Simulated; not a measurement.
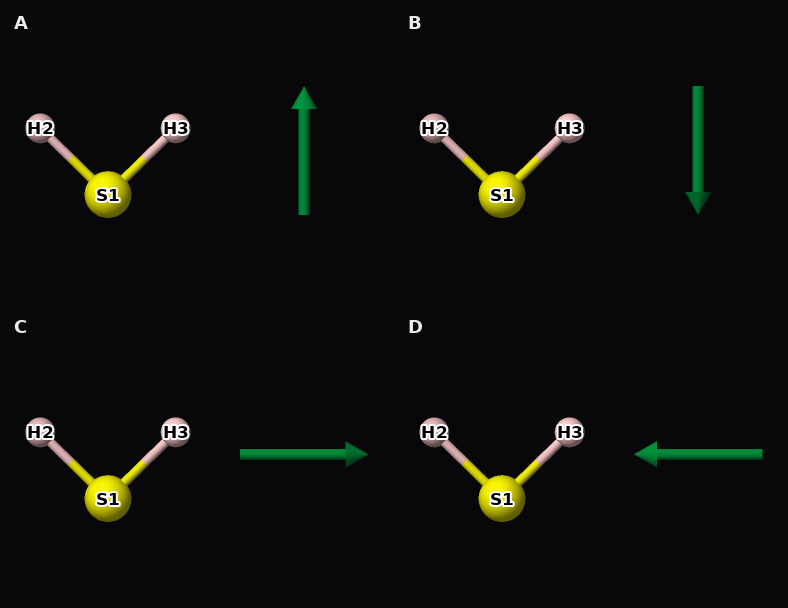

The same molecule four times, each with an arrow. Computed geometry: PBE0-D4/def2-TZVP optimisation. Method: RKS PBE0-D4/def2-TZVP.

Question: Which arrow points along the dipole moment, from the negative to the positive end?

Answer: A. The dipole moment is 1.16 D; it points from the side of S1 to the side of H2, H3 (the outermost atoms at the two ends).

The PBE0-D4/def2-TZVP relaxation behind this (3 atoms in its input) needed 1.5 s on 2 threads of Intel Xeon Platinum 8259CL. The host was shared, so the time is rough. The program was a development build.
